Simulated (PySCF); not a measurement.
**C₈H₁₂: a tour of settings**

Aim: see how C₈H₁₂ (`C=C[C@@]12C[C@@H]1C[C@@H]2C`) answers to the choice of functional, basis, grid and SCF options, and what happens with inputs that are wrong on purpose.

The runs use PySCF 2.14.0, with density-fitted response routines of our own; the level of theory stands in each step. All values are computed, except where a source is named. Atoms are numbered from 0 throughout.

**1. Starting geometry**

20 atoms, charge 0, multiplicity 1; geometry from: GFN2-xTB.

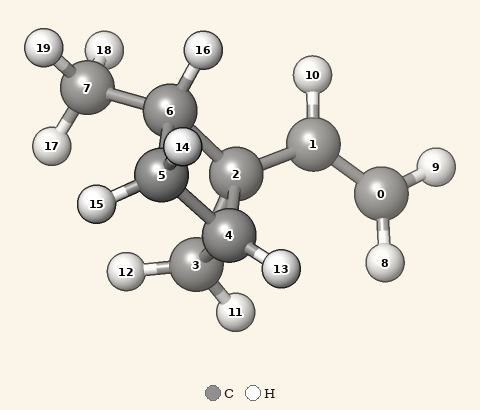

As it starts; carbon grey, hydrogen white, atoms numbered.

**2. Shielding tensors: PBE0/pcSseg-1**

The job: settings as JSON, then the geometry in Å.

```
{"job": {"kind": "nmr", "xc": "PBE0", "basis": "pcSseg-1"}, "charge": 0, "multiplicity": 1}
C     -2.873267     0.392404    -0.107926
C     -1.638252     0.691015    -0.483322
C     -0.417612     0.045864    -0.003822
C     -0.231024    -0.471495     1.400313
C     -0.114829    -1.426242     0.264068
C      1.256629    -1.280797    -0.378041
C      0.943878     0.202058    -0.691329
C      1.894639     1.261544    -0.161154
H     -3.080777    -0.380475     0.613220
H     -3.727369     0.908141    -0.510636
H     -1.473186     1.467592    -1.220880
H     -1.127654    -0.529808     1.998340
H      0.649395    -0.197715     1.962594
H     -0.764296    -2.277486     0.144164
H      1.395541    -1.891132    -1.267513
H      2.094209    -1.443227     0.300689
H      0.807527     0.350495    -1.765456
H      2.070345     1.138789     0.904368
H      1.479052     2.253649    -0.325922
H      2.851905     1.197505    -0.674789
```

With the program's defaults for keys left out, this is: GIAO PBE0/pcSseg-1 NMR shielding, non-relativistic, gas phase.

Launch:

```
$ OMP_NUM_THREADS=1 python probes_run.py task.json out
```

The driver reads the jobs from task.json and runs them one after another.

What it wrote:

```text
coarse grid: 16128 points
cycle   1  E = -311.4703671495  dE =  1.216e+00  |g| = 4.296e-01  |ddm| = 4.028e+00
cycle   2  E = -311.4684306550  dE =  1.936e-03  |g| = 4.569e-01  |ddm| = 8.832e-01
cycle   3  E = -311.5230926435  dE = -5.466e-02  |g| = 4.007e-02  |ddm| = 4.913e-01
cycle   4  E = -311.5233130878  dE = -2.204e-04  |g| = 2.387e-02  |ddm| = 7.267e-02
cycle   5  E = -311.5234432135  dE = -1.301e-04  |g| = 5.282e-03  |ddm| = 2.883e-02
cycle   6  E = -311.5234490927  dE = -5.879e-06  |g| = 2.341e-03  |ddm| = 7.014e-03
final grid: 154128 points
cycle   7  E = -311.5740575774  dE = -6.133e-05  |g| = 9.607e-03  |ddm| = 5.224e-02
cycle   8  E = -311.5740481886  dE =  9.389e-06  |g| = 1.155e-02  |ddm| = 1.992e-02
cycle   9  E = -311.5740812106  dE = -3.302e-05  |g| = 1.274e-03  |ddm| = 1.089e-02
cycle  10  E = -311.5740815859  dE = -3.753e-07  |g| = 3.767e-04  |ddm| = 1.492e-03
cycle  11  E = -311.5740816181  dE = -3.218e-08  |g| = 1.343e-04  |ddm| = 5.218e-04
cycle  12  E = -311.5740816223  dE = -4.188e-09  |g| = 2.599e-05  |ddm| = 1.544e-04
cycle  13  E = -311.5740816225  dE = -1.600e-10  |g| = 5.346e-06  |ddm| = 3.100e-05
converged SCF energy = -311.5740816225

GIAO shielding tensors (ppm)
atom      isotropic    diamagn.    paramagn.     s11        s22        s33       span
  0 C       73.678     255.570    -181.892    -40.623     89.213    172.442    213.065
  1 C       36.687     250.470    -213.783    -81.633     43.122    148.572    230.204
  2 C      156.650     254.102     -97.451    116.553    141.293    212.105     95.552
  3 C      162.435     251.157     -88.722    142.967    148.949    195.390     52.424
  4 C      159.231     253.775     -94.544    132.810    152.414    192.469     59.659
  5 C      156.274     250.707     -94.433    143.103    156.464    169.254     26.152
  6 C      151.325     245.092     -93.767    141.799    146.647    165.530     23.732
  7 C      169.871     245.764     -75.893    158.057    162.536    189.019     30.962
  8 H       26.931      33.310      -6.379     22.910     25.103     32.780      9.869
  9 H       26.609      28.709      -2.100     23.670     25.343     30.812      7.142
 10 H       25.074      31.672      -6.598     22.626     23.693     28.902      6.276
 11 H       30.838      33.181      -2.343     25.261     28.288     38.966     13.705
 12 H       30.730      32.122      -1.393     24.372     29.983     37.834     13.461
 13 H       29.960      33.908      -3.947     24.412     27.467     38.003     13.591
 14 H       29.485      31.248      -1.763     26.022     26.607     35.825      9.803
 15 H       30.888      30.861       0.027     27.285     27.823     37.555     10.270
 16 H       29.468      32.780      -3.312     25.718     28.726     33.960      8.242
 17 H       30.826      30.360       0.466     25.699     31.610     35.170      9.472
 18 H       30.728      29.763       0.965     26.199     28.259     37.726     11.527
 19 H       30.968      28.575       2.394     26.438     27.871     38.597     12.159
```

Run time: 99 s. Hardware: 1 thread, shared host.

Shifts follow as δ = σ(reference) − σ, with reference shieldings (ppm) from runs at the same level and on the same kind of geometry: ¹H TMS 31.72, ¹³C TMS 186.9. The references are single molecules in the gas phase. Atoms listed in one row are averaged.

| atoms | environment | σ (ppm) | δ (ppm) | δ scaled to CDCl3 |
| --- | --- | --- | --- | --- |
| C1 | alkene CH | 36.7 | 150.2 | 144.7 |
| C0 | terminal =CH2 carbon | 73.7 | 113.2 | 108.6 |
| C6 | sp3 CH in a ring | 151.3 | 35.6 | 32.8 |
| C5 | sp3 CH2 in a ring | 156.3 | 30.7 | 28.0 |
| C2 | three-membered-ring carbon | 156.7 | 30.3 | 27.6 |
| C4 | three-membered-ring carbon | 159.2 | 27.7 | 25.1 |
| C3 | three-membered-ring carbon | 162.4 | 24.5 | 22.0 |
| C7 | methyl carbon | 169.9 | 17.1 | 14.7 |
| H10 | hydrogen on an alkene CH | 25.07 | 6.64 | 6.37 |
| H9 | hydrogen on a terminal =CH2 carbon | 26.61 | 5.11 | 4.92 |
| H8 | hydrogen on a terminal =CH2 carbon | 26.93 | 4.79 | 4.62 |
| H16 | hydrogen on an sp3 CH in a ring | 29.47 | 2.25 | 2.23 |
| H14 | hydrogen on an sp3 CH2 in a ring | 29.48 | 2.23 | 2.21 |
| H13 | hydrogen on a three-membered-ring carbon | 29.96 | 1.76 | 1.76 |
| H12 | hydrogen on a three-membered-ring carbon | 30.73 | 0.99 | 1.04 |
| H11 | hydrogen on a three-membered-ring carbon | 30.84 | 0.88 | 0.93 |
| H17, H18, H19 | hydrogen on a methyl carbon | 30.84 | 0.88 | 0.93 |
| H15 | hydrogen on an sp3 CH2 in a ring | 30.89 | 0.83 | 0.89 |

The scaled column applies a straight-line fit of computed shieldings to shifts measured in CDCl3 (root-mean-square error 0.16 ppm for H, 1.9 ppm for C).

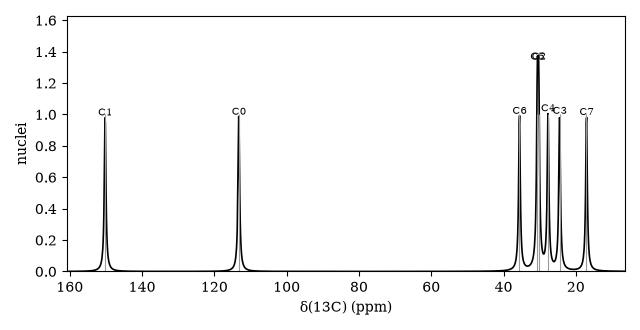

¹³C lines at the computed shifts, without couplings. Lines are broadened to a width of 0.53 ppm (Lorentzian).

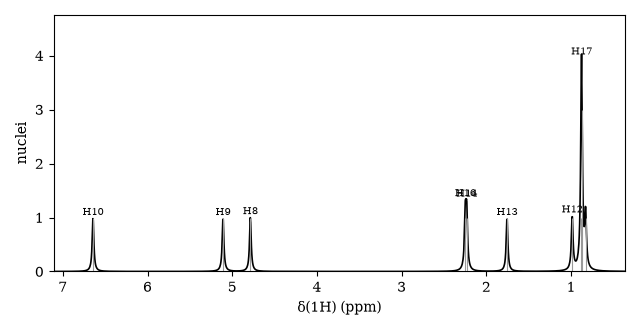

¹H lines at the computed shifts, without couplings. Lines are broadened to a width of 0.02 ppm (Lorentzian).

The run also stored atomic charges by several schemes (e):

```csv
atoms,Mulliken,IAO,Hirshfeld,ESP fit
C0,-0.16,-0.34,-0.12,-0.50
C1,-0.08,-0.14,-0.04,-0.16
C2,-0.35,0.00,0.00,0.09
C3,-0.05,-0.29,-0.09,-0.40
C4,-0.18,-0.13,-0.04,-0.07
C5,-0.06,-0.27,-0.07,-0.34
C6,-0.26,-0.10,-0.02,0.33
C7,-0.17,-0.42,-0.12,-0.50
```

Hirshfeld charges:

C0 -0.12; C1 -0.04; C2 0.00; C3 -0.09; C4 -0.04; C5 -0.07; C6 -0.02; C7 -0.12; H8 0.04; H9 0.04; H10 0.05; H11 0.05; H12 0.04; H13 0.05; H14 0.04; H15 0.03; H16 0.04; H17 0.04; H18 0.04; H19 0.04

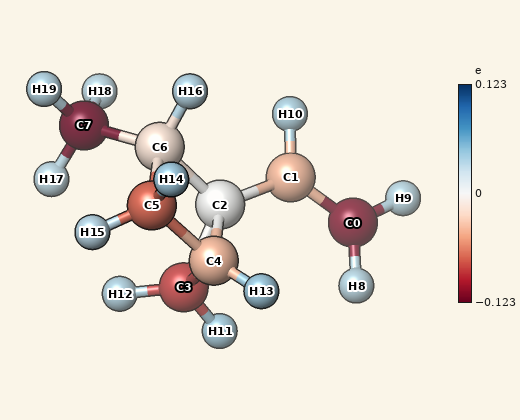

Hirshfeld charges, as colours on the atoms.

Mayer bond orders: C0–C1 1.98, C1–C2 1.04, C2–C3 0.94, C3–C4 0.94, C4–C5 1.03, C5–C6 0.99, C6–C7 1.03, C4–C2 0.88, C6–C2 0.98.

Ring of atoms C2, C3, C4: NICS(0) -42.9, NICS(1) -7.2, NICS(1)zz -21.9 ppm (means of both faces; NICS(1) differs between them: -8.3 and -6.1).

The two faces differ (NICS(1)zz -24.5 and -19.3 ppm).

In rings of three or four atoms NICS is ruled by the nearby σ bonds, so it says little on aromaticity.

Ring of atoms C2, C4, C5, C6: NICS(0) -8.7, NICS(1) -3.2, NICS(1)zz 1.7 ppm (means of both faces; NICS(1) differs between them: -5.9 and -0.6).

**3. Ultraviolet spectrum: PBE0/def2-SVPD**

The job, as its differences from that of step 2:

```diff
@@ -1,2 +1,2 @@
-{"job": {"kind": "nmr", "xc": "PBE0", "basis": "pcSseg-1"}, "charge": 0, "multiplicity": 1}
+{"job": {"kind": "uv", "xc": "PBE0", "basis": "def2-SVPD", "nstates": 6, "ntriplets": 2}, "charge": 0, "multiplicity": 1}
 C     -2.873267     0.392404    -0.107926
```

Level: TDDFT PBE0/def2-SVPD, vertical, gas phase, core orbitals frozen in the response.

What it wrote:

```text
coarse grid: 16128 points
cycle   1  E = -311.3103315586  dE =  1.136e+00  |g| = 4.119e-01  |ddm| = 9.903e+00
cycle   2  E = -311.3075481906  dE =  2.783e-03  |g| = 4.417e-01  |ddm| = 2.382e+00
cycle   3  E = -311.3603014961  dE = -5.275e-02  |g| = 3.924e-02  |ddm| = 1.191e+00
cycle   4  E = -311.3605055056  dE = -2.040e-04  |g| = 2.547e-02  |ddm| = 2.324e-01
cycle   5  E = -311.3606572532  dE = -1.517e-04  |g| = 5.800e-03  |ddm| = 8.709e-02
cycle   6  E = -311.3606648140  dE = -7.561e-06  |g| = 2.400e-03  |ddm| = 2.688e-02
final grid: 154128 points
cycle   7  E = -311.4102619052  dE = -7.363e-05  |g| = 9.333e-03  |ddm| = 3.866e-01
cycle   8  E = -311.4102521762  dE =  9.729e-06  |g| = 1.131e-02  |ddm| = 5.407e-02
cycle   9  E = -311.4102847284  dE = -3.255e-05  |g| = 1.286e-03  |ddm| = 2.807e-02
cycle  10  E = -311.4102851159  dE = -3.874e-07  |g| = 4.142e-04  |ddm| = 5.180e-03
cycle  11  E = -311.4102851566  dE = -4.071e-08  |g| = 1.433e-04  |ddm| = 1.997e-03
cycle  12  E = -311.4102851615  dE = -4.880e-09  |g| = 3.179e-05  |ddm| = 5.389e-04
cycle  13  E = -311.4102851617  dE = -2.457e-10  |g| = 5.908e-06  |ddm| = 1.332e-04
converged SCF energy = -311.4102851617

Static polarisability (au): isotropic 90.406, principal 76.397 86.044 108.776

Singlet excitations
state   eV       nm        f      main configurations
  1   5.9276    209.2   0.29021   H->L 0.95
  2   6.3482    195.3   0.02435   H->L+1 0.92
  3   6.7496    183.7   0.00828   H->L+2 0.89
  4   6.7881    182.6   0.00994   H-1->L 0.93
  5   6.9560    178.2   0.00521   H->L+3 0.89
  6   7.0152    176.7   0.01595   H->L+4 0.92

Triplet excitations (Tamm-Dancoff, eV): 3.9070 6.2180
```

It took 2.3 min on 1 thread, shared host.

Frontier orbitals and where they lie:

| orbital | eV | atoms |
| --- | --- | --- |
| HOMO−3 | -8.87 | C2 20 %, C6 17 %, C7 11 % |
| HOMO−2 | -8.74 | C6 16 %, C1 15 %, C2 13 % |
| HOMO−1 | -7.92 | C3 24 %, C4 22 %, C2 12 % |
| HOMO | -6.53 | C0 26 %, C1 17 %, C2 16 % |
| LUMO | 0.07 | C1 31 %, C0 30 %, C2 6 % |
| LUMO+1 | 0.85 | C7 12 %, C5 8 %, H16 7 % |
| LUMO+2 | 1.25 | H13 12 %, H8 12 %, C7 11 % |

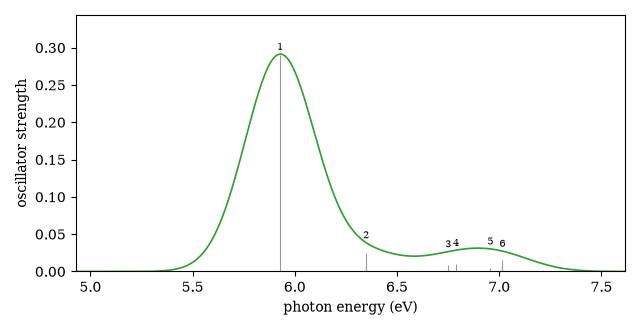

Absorption spectrum from the 6 singlet states computed; above the last one it falls off for lack of states. Lines are broadened to a width of 0.40 eV (Gaussian).

Further results of this job:

| property | computed |
| --- | --- |
| dipole moment (D) | 0.49 |
| polarisability (Å³) | 13.40 |
| HOMO–LUMO gap (eV) | 6.60 |
| −ε(HOMO) (eV) | 6.53 |

**4. Nuclear shieldings: PBE0/pcSseg-1**

The job, as its differences from that of step 3:

```diff
@@ -1,2 +1,2 @@
-{"job": {"kind": "uv", "xc": "PBE0", "basis": "def2-SVPD", "nstates": 6, "ntriplets": 2}, "charge": 0, "multiplicity": 1}
+{"job": {"kind": "nmr", "xc": "PBE0", "basis": "pcSseg-1", "pop": false, "scf": {"conv": 1e-08}}, "charge": 0, "multiplicity": 1}
 C     -2.873267     0.392404    -0.107926
```

Level: GIAO PBE0/pcSseg-1 NMR shielding, non-relativistic, gas phase.

What it wrote:

```text
final grid: 154128 points
cycle   1  E = -311.5229914692  dE =  1.217e+00  |g| = 4.206e-01  |ddm| = 4.027e+00
cycle   2  E = -311.5218849245  dE =  1.107e-03  |g| = 4.444e-01  |ddm| = 8.665e-01
cycle   3  E = -311.5737400598  dE = -5.186e-02  |g| = 3.915e-02  |ddm| = 4.799e-01
cycle   4  E = -311.5739499830  dE = -2.099e-04  |g| = 2.336e-02  |ddm| = 7.167e-02
cycle   5  E = -311.5740751728  dE = -1.252e-04  |g| = 4.973e-03  |ddm| = 2.841e-02
cycle   6  E = -311.5740804081  dE = -5.235e-06  |g| = 2.179e-03  |ddm| = 6.658e-03
cycle   7  E = -311.5740815961  dE = -1.188e-06  |g| = 3.224e-04  |ddm| = 2.103e-03
cycle   8  E = -311.5740816194  dE = -2.328e-08  |g| = 1.119e-04  |ddm| = 4.494e-04
cycle   9  E = -311.5740816222  dE = -2.786e-09  |g| = 3.169e-05  |ddm| = 1.369e-04
converged SCF energy = -311.5740816222

GIAO shielding tensors (ppm)
atom      isotropic    diamagn.    paramagn.     s11        s22        s33       span
  0 C       73.677     255.570    -181.893    -40.623     89.213    172.442    213.065
  1 C       36.686     250.470    -213.784    -81.634     43.122    148.570    230.204
  2 C      156.648     254.102     -97.454    116.551    141.289    212.104     95.553
  3 C      162.436     251.157     -88.722    142.967    148.948    195.392     52.424
  4 C      159.234     253.774     -94.541    132.812    152.417    192.471     59.660
  5 C      156.275     250.707     -94.431    143.106    156.465    169.256     26.150
  6 C      151.323     245.092     -93.769    141.797    146.644    165.527     23.730
  7 C      169.869     245.764     -75.894    158.056    162.535    189.018     30.962
  8 H       26.931      33.310      -6.379     22.910     25.102     32.780      9.869
  9 H       26.609      28.709      -2.100     23.670     25.343     30.812      7.142
 10 H       25.074      31.672      -6.598     22.626     23.693     28.902      6.276
 11 H       30.838      33.181      -2.343     25.261     28.288     38.966     13.705
 12 H       30.730      32.122      -1.393     24.372     29.983     37.834     13.461
 13 H       29.961      33.908      -3.947     24.412     27.466     38.004     13.592
 14 H       29.485      31.248      -1.763     26.022     26.608     35.826      9.803
 15 H       30.888      30.861       0.027     27.285     27.823     37.555     10.270
 16 H       29.468      32.780      -3.312     25.718     28.726     33.960      8.242
 17 H       30.826      30.360       0.466     25.699     31.609     35.170      9.471
 18 H       30.728      29.763       0.965     26.199     28.259     37.726     11.527
 19 H       30.968      28.575       2.393     26.437     27.871     38.596     12.159
```

It took 86 s on 1 thread, shared host.

Key values: δ C1 150.2, C0 113.2, C6 35.6, C5 30.6, H10 6.64, H9 5.11 ppm.

(Continued in part 2 of 2.)
